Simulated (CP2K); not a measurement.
**[SiPH4]− (SMILES [SiH2-]P): Pade/pob-DZVP (lebedev grid 194, ngrids 4, radial grid 75)**

What is the energy difference between two shapes of [SiPH4]− at Pade/pob-DZVP (lebedev grid 194, ngrids 4, radial grid 75)? 

The calculation is run with CP2K 2026.2.

## Step 1: The molecule

The species is [SiPH4]− (6 atoms), meant as a singlet with charge -1. As SMILES, `[SiH2-]P`. The coordinates come from a GFN2-xTB relaxation. This is one conformer, not always the lowest.

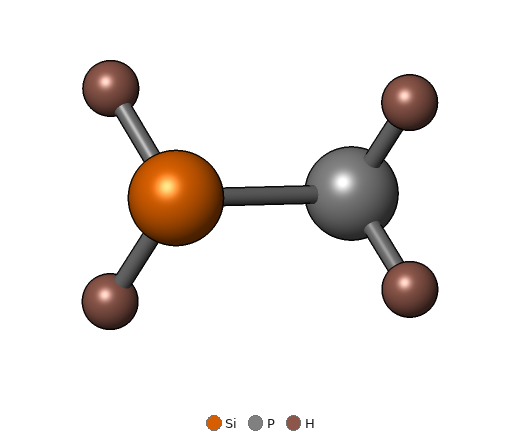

Viewed from a chosen angle; silicon orange, phosphorus grey, hydrogen brown.

## Step 2: Energy and forces at Pade/pob-DZVP (lebedev grid 194, ngrids 4, radial grid 75)

The input, mol.inp:

```
&GLOBAL
   PROJECT mol
   RUN_TYPE ENERGY_FORCE
   PRINT_LEVEL MEDIUM
&END
&FORCE_EVAL
   METHOD Quickstep
   &DFT
      BASIS_SET_FILE_NAME BASIS_pob
      POTENTIAL_FILE_NAME POTENTIAL
      CHARGE -1
      &QS
         METHOD GAPW
         EPS_DEFAULT 1.0E-10
      &END
      ! plane-wave cutoff in Ry
      &MGRID
         CUTOFF 250
         REL_CUTOFF 50
         NGRIDS 4
      &END
      &POISSON
         PERIODIC NONE
         POISSON_SOLVER MULTIPOLE
      &END
      ! SCF settings
      &SCF
         SCF_GUESS ATOMIC
         EPS_SCF 1.0E-06
         MAX_SCF 50
         &OT
            MINIMIZER CG
            PRECONDITIONER FULL_ALL
         &END
         &OUTER_SCF
            EPS_SCF 1.0E-06
            MAX_SCF 5
         &END
      &END
      ! functional
      &XC
         &XC_FUNCTIONAL PADE
         &END
      &END
      &PRINT
         &MOMENTS
            PERIODIC F
            REFERENCE COM
            MAX_MOMENT 1
         &END
         &MO_CUBES
            NLUMO 5
            NHOMO -1
            WRITE_CUBE F
         &END
         &HIRSHFELD OFF
         &END
      &END
   &END
   &SUBSYS
      &CELL
         ABC 11.3 13.2 12.2
         PERIODIC NONE
      &END
      &COORD
         SCALED T
         Si   0.53265619   0.42407008   0.49474508
         P    0.46956947   0.58249659   0.51648443
         H    0.46675000   0.38007462   0.59060410
         H    0.44418451   0.39465644   0.40841393
         H    0.53705885   0.61992538   0.43185984
         H    0.55581549   0.60676553   0.59158607
      &END
      &KIND Si
         BASIS_SET pob-DZVP
         POTENTIAL ALL
         LEBEDEV_GRID 194
         RADIAL_GRID 75
      &END
      &KIND P
         BASIS_SET pob-DZVP
         POTENTIAL ALL
         LEBEDEV_GRID 194
         RADIAL_GRID 75
      &END
      &KIND H
         BASIS_SET pob-DZVP
         POTENTIAL ALL
         LEBEDEV_GRID 194
         RADIAL_GRID 75
      &END
   &END
   ! extra output
   &PRINT
      &FORCES ON
      &END
   &END
&END
```

Command:

```console
$ OMP_NUM_THREADS=1 cp2k.psmp -i mol.inp > mol.out 2>&1
```

The log of the run:

```text
CP2K| version string:                                       CP2K version 2026.2
[...]
 GLOBAL| Method name                                                        CP2K
[...]
 GLOBAL| Run type                                                   ENERGY_FORCE
[...]
 DFT| Spin restricted Kohn-Sham (RKS) calculation                            RKS
 DFT| Multiplicity                                                             1
[...]
 DFT| Charge                                                                  -1
[...]
 FUNCTIONAL| PADE:
 QS| Method:                                                                GAPW
[...]
 QS| Density cutoff [a.u.]:                                                125.0
[...]
 QS| Relative density cutoff [a.u.]:                                        25.0
[...]
                             - Atoms:                                          6
[...]
                             - Spherical basis functions:                     56
[...]
 Number of electrons:                                                         34
[...]
     1 OT CG       0.15E+00    0.3     0.39232018      -612.7368277188 -6.13E+02
[...]
    46 OT CG       0.52E+00    0.4     0.00000100      -630.5557294230 -4.60E-10
  *** SCF run converged in    46 steps ***
[...]
  Overlap energy of the core charge distribution:               0.00000053047838
  Self energy of the core charge distribution:               -278.91004296188555
  Core Hamiltonian energy:                                   -352.91149872451041
  Hartree energy:                                              59.18971935132495
  Exchange-correlation energy:                                 -8.15555207196241
[...]
  Dipole moment [Debye]
    X= -0.1003724E+00 Y=  0.2546298E+01 Z=  0.2362479E+00  Total=      2.5592028
[...]
 HOMO - LUMO gap [eV] :    3.715808
[...]
 ENERGY| Total FORCE_EVAL ( QS ) energy [hartree]           -630.555729423197818
 FORCES| Atomic forces [hartree/bohr]
 FORCES|   Atom     x               y               z               |f|
 FORCES|      1  3.91624173E-02 -2.30472073E-02 -6.25246286E-03   4.58689654E-02
 FORCES|      2 -5.06318753E-02  5.69917371E-03  6.00783740E-03   5.13045952E-02
 FORCES|      3 -1.26917671E-02 -2.62192480E-03  7.70573622E-03   1.50775931E-02
 FORCES|      4 -1.42132624E-02 -1.46189536E-03 -4.99070809E-03   1.51347658E-02
 FORCES|      5  1.67987735E-02  1.22166039E-02 -2.03658232E-02   2.90897053E-02
 FORCES|      6  2.09687288E-02  8.63282960E-03  1.80624881E-02   2.89908056E-02
 FORCES| Sum    -6.06985297E-04 -5.82420200E-04  1.67067592E-04
 FORCES| Total atomic force                                       8.57645627E-04
[...]
```

It took 34 s on 1 thread of Intel Xeon 6975P-C (Granite Rapids), shared host; peak memory 0.74 GiB.

## Step 3: The distorted shape, same level

The input, calc.inp:

```
&FORCE_EVAL
   METHOD Quickstep
   &DFT
      BASIS_SET_FILE_NAME BASIS_pob
      POTENTIAL_FILE_NAME POTENTIAL
      CHARGE -1
      MULTIPLICITY 1
      ! Quickstep
      &QS
         METHOD GAPW
         EPS_DEFAULT 1.0E-10
      &END QS
      &MGRID
         CUTOFF 250
         REL_CUTOFF 50
         NGRIDS 4
      &END MGRID
      &POISSON
         PERIODIC NONE
         POISSON_SOLVER MULTIPOLE
      &END POISSON
      ! SCF settings
      &SCF
         SCF_GUESS ATOMIC
         EPS_SCF 1.0E-06
         MAX_SCF 50
         &OT ON
            MINIMIZER CG
            PRECONDITIONER FULL_ALL
         &END OT
         &OUTER_SCF
            EPS_SCF 1.0E-06
            MAX_SCF 5
         &END OUTER_SCF
      &END SCF
      ! functional
      &XC
         &XC_FUNCTIONAL PADE
         &END XC_FUNCTIONAL
      &END XC
      ! extra output
      &PRINT
         &MOMENTS
            PERIODIC F
            REFERENCE COM
            MAX_MOMENT 1
         &END MOMENTS
         &MO_CUBES
            NLUMO 5
            NHOMO -1
            WRITE_CUBE F
         &END MO_CUBES
         &HIRSHFELD OFF
         &END HIRSHFELD
      &END PRINT
   &END DFT
   ! atoms, cell and kinds
   &SUBSYS
      ! box in angstrom
      &CELL
         ABC [angstrom] 11.2 13.1 12.2
         PERIODIC NONE
      &END CELL
      &COORD
         SCALED T
         Si   0.53499746   0.42193412   0.49133631
         P    0.46745121   0.58173031   0.51641311
         H    0.46396853   0.38010206   0.59061689
         H    0.44477692   0.39197076   0.40895484
         H    0.53879969   0.61989794   0.43129238
         H    0.55522308   0.60770725   0.59104516
      &END COORD
      &KIND Si
         BASIS_SET pob-DZVP
         POTENTIAL ALL
         LEBEDEV_GRID 194
         RADIAL_GRID 75
      &END KIND
      &KIND P
         BASIS_SET pob-DZVP
         POTENTIAL ALL
         LEBEDEV_GRID 194
         RADIAL_GRID 75
      &END KIND
      &KIND H
         BASIS_SET pob-DZVP
         POTENTIAL ALL
         LEBEDEV_GRID 194
         RADIAL_GRID 75
      &END KIND
   &END SUBSYS
   &PRINT
      &FORCES ON
      &END FORCES
   &END PRINT
&END FORCE_EVAL

&GLOBAL
   PROJECT_NAME calc
   RUN_TYPE ENERGY_FORCE
   PRINT_LEVEL MEDIUM
&END GLOBAL
```

Command:

```console
$ OMP_NUM_THREADS=1 cp2k.psmp calc.inp > calc.out
```

The log of the run:

```text
CP2K| version string:                                       CP2K version 2026.2
[...]
 GLOBAL| Method name                                                        CP2K
[...]
 GLOBAL| Run type                                                   ENERGY_FORCE
[...]
 DFT| Spin restricted Kohn-Sham (RKS) calculation                            RKS
 DFT| Multiplicity                                                             1
[...]
 DFT| Charge                                                                  -1
[...]
 FUNCTIONAL| PADE:
 QS| Method:                                                                GAPW
[...]
 QS| Density cutoff [a.u.]:                                                125.0
[...]
 QS| Relative density cutoff [a.u.]:                                        25.0
[...]
                             - Atoms:                                          6
[...]
                             - Spherical basis functions:                     56
[...]
 Number of electrons:                                                         34
[...]
     1 OT CG       0.15E+00    0.3     0.38986735      -613.0146001219 -6.13E+02
[...]
    46 OT CG       0.59E+00    0.4     0.00000096      -630.5590056660 -4.94E-10
  *** SCF run converged in    46 steps ***
[...]
  Overlap energy of the core charge distribution:               0.00000038130369
  Self energy of the core charge distribution:               -278.91004296188555
  Core Hamiltonian energy:                                   -352.94892926767824
  Hartree energy:                                              59.21891573321215
  Exchange-correlation energy:                                 -8.14218923442613
[...]
  Dipole moment [Debye]
    X= -0.1140474E+00 Y=  0.2478054E+01 Z=  0.1427897E+00  Total=      2.4847830
[...]
 HOMO - LUMO gap [eV] :    3.775229
[...]
 ENERGY| Total FORCE_EVAL ( QS ) energy [hartree]           -630.559005666184134
 FORCES| Atomic forces [hartree/bohr]
 FORCES|   Atom     x               y               z               |f|
 FORCES|      1  3.33892766E-02 -2.07746174E-02  1.30650793E-02   4.14382048E-02
 FORCES|      2 -3.61253682E-02  6.54823983E-03 -4.79973903E-03   3.70264658E-02
 FORCES|      3 -4.08894705E-03 -1.12590985E-04 -2.14195281E-03   4.61737226E-03
 FORCES|      4 -2.00356057E-02 -3.04181164E-03 -1.13619182E-02   2.32329787E-02
 FORCES|      5  8.28246048E-03  9.48064686E-03 -1.15767991E-02   1.71027510E-02
 FORCES|      6  1.81477505E-02  6.68919685E-03  1.66884990E-02   2.55458842E-02
 FORCES| Sum    -4.30433476E-04 -1.21093651E-03 -1.26830760E-04
 FORCES| Total atomic force                                       1.29140475E-03
[...]
```

Run time: 35 s. Hardware: 1 thread of Intel Xeon 6975P-C (Granite Rapids), shared host; peak memory 0.74 GiB.

## Step 4: What came out

Level: Pade/pob-DZVP (lebedev grid 194, ngrids 4, radial grid 75).

| quantity | value |
| --- | --- |
| first shape: total energy | -630.55573 Eh |
| first shape: HOMO energy | 2.47 eV |
| first shape: LUMO energy | 6.19 eV |
| first shape: HOMO–LUMO gap (to an unbound level, set by the basis) | 3.72 eV |
| first shape: largest force on an atom | 2.638 eV/Å |
| distorted shape: total energy | -630.55901 Eh |
| distorted shape: HOMO energy | 2.32 eV |
| distorted shape: LUMO energy | 6.10 eV |
| distorted shape: HOMO–LUMO gap (to an unbound level, set by the basis) | 3.78 eV |
| distorted shape: largest force on an atom | 2.131 eV/Å |
| energy change with the atoms displaced | -0.089 eV |

**Reading.** With the atoms displaced the energy falls by 0.09 eV (8.6 kJ/mol). The first shape isn't relaxed at this level, so the change isn't measured from a minimum. The largest force (first shape) is 2.64 eV/Å: the shape isn't a stationary point for this species at this level. The HOMO (first shape) lies at positive energy, 2.47 eV; only total energies tell whether the electron is bound. Mulliken charges (distorted shape) run from -0.85 on Si1 to +0.10 on H4; they depend strongly on the basis. The HOMO (distorted shape) lies at positive energy, 2.32 eV; only total energies tell whether the electron is bound.
